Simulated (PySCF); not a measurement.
## H2S: geometry relaxation

H2S, computed with RKS PBE0-D4/def2-TZVP, density fitting (PySCF 2.14.0).

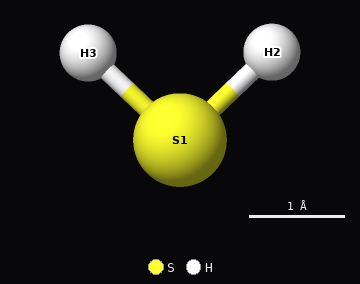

Figure 1. The structure as given in the input (ball-and-stick view, seen on its broad side; atoms are numbered from 1 in the order of the input). Bond lengths as drawn: H–S 1.34 Å.

Key numbers:

```json
{"quantity": "outcome", "value": "converged"}
{"quantity": "total energy", "value": "−10864.4633 eV"}
{"quantity": "largest force (length of the vector) at the end", "value": "0.004 eV/Å"}
{"quantity": "hardware", "value": "4 threads of Intel Xeon, 31 GiB of memory available, shared host"}
{"quantity": "wall time", "value": "1.9 s (CPU time 5 s)"}
{"quantity": "peak memory", "value": "0.47 GiB"}
```

Input file:
```python
import json, numpy as np
from pyscf import gto, scf, dft, mp, cc
EV, BOHR = 27.211386245988, 0.529177210903
mol = gto.M(atom="""
S 2.360664 0.605450 0.426407
H 2.027836 1.520108 -0.497082
H 1.761150 1.298193 1.406389
""", basis="def2-tzvp", charge=0, spin=0, max_memory=7225, verbose=0)
def mean_field(mol, dm=None):
    mf = dft.RKS(mol, xc="pbe0").density_fit()
    mf.conv_tol = 1e-9; mf.grids.level = 4
    mf.kernel(dm0=dm)
    if not mf.converged: mf = mf.newton().run(mf.mo_coeff, mf.mo_occ)
    assert mf.converged
    return mf
def d4(mol):
    from pyscf.dispersion.dftd4 import DFTD4Dispersion
    real = gto.M(atom=[(mol.atom_pure_symbol(i), mol.atom_coord(i)) for i in range(3)], unit='B', charge=mol.charge, spin=None, basis='def2-svp', verbose=0)
    r = DFTD4Dispersion(real, xc="pbe0", atm=True).get_dispersion(grad=True); return r["energy"], r["gradient"]
def energy_and_gradient(mol, dm=None):
    mf = mean_field(mol, dm); e, g = d4(mol)
    return mf, (mf.e_tot + e) * EV, (mf.nuc_grad_method().kernel()[:3] + g) * EV / BOHR
out = {}
# rational-function steps on a BFGS-updated Hessian; the first Hessian (eV/A^2) comes from GFN2-xTB
H = np.load("h0.npy"); x = mol.atom_coords(unit="A").ravel(); dm = old = None; trust = 0.2; steps = []
for it in range(90):
    mol.set_geom_(x.reshape(-1, 3), unit="A"); mf, e, g = energy_and_gradient(mol, dm); g = g.ravel(); dm = mf.make_rdm1()
    print(f"relax step {it + 1}: E = {e:.6f} eV, largest force component {abs(g).max():.4f} eV/A", flush=True); steps.append([e, x.reshape(-1, 3).tolist(), (-g).reshape(-1, 3).tolist()])
    if abs(g).max() < 0.008: out['converged'] = True; break
    if old is not None:
        s, z = x - old[0], g - old[1]
        if s @ z > 1e-8: H = H + np.outer(z, z) / (s @ z) - np.outer(H @ s, H @ s) / (s @ H @ s)
        trust = max(0.03, trust / 2) if e > old[2] + 1e-4 else min(0.35, trust * 1.3)
    w, V = np.linalg.eigh(H); w = np.maximum(abs(w), 0.08); f = V.T @ g; M = np.diag(np.append(w, 0.0)); M[-1, :-1] = M[:-1, -1] = f
    dx = V @ (-f / (w - np.linalg.eigvalsh(M)[0])); big = np.linalg.norm(dx.reshape(-1, 3), axis=1).max(); dx *= min(1, trust / big)
    old = (x, g, e); x = x + dx
out.update(energy=e, forces=steps[-1][2], positions=steps[-1][1], steps=steps)
out['s2'] = mf.spin_square()[0]; out['nelec'] = mol.nelec
print(f"Total energy {out['energy']:.6f} eV, <S^2> {out['s2']:.4f}")
json.dump(out, open("out.json", "w"), default=float)
```

Launched with:
```bash
OMP_NUM_THREADS=4 python run.py
```

Output:
```
relax step 1: E = -10864.463250 eV, largest force component 0.0102 eV/A
relax step 2: E = -10864.463252 eV, largest force component 0.0030 eV/A
Total energy -10864.463252 eV, <S^2> 0.0000
```

Trajectory as extended XYZ (Å, eV, eV/Å), 2 frames, from step=1 to step=2:
```
3
Properties=species:S:1:pos:R:3:forces:R:3 step=1 energy=-10864.46325
S     2.3607    0.6055    0.4264   -0.0052   0.0102  -0.0034
H     2.0278    1.5201   -0.4971    0.0030  -0.0072   0.0054
H     1.7611    1.2982    1.4064    0.0022  -0.0031  -0.0020
3
Properties=species:S:1:pos:R:3:forces:R:3 step=2 energy=-10864.46325
S     2.3605    0.6056    0.4263    0.0015  -0.0030   0.0011
H     2.0280    1.5199   -0.4970   -0.0008   0.0022  -0.0021
H     1.7612    1.2980    1.4064   -0.0006   0.0008   0.0009
```
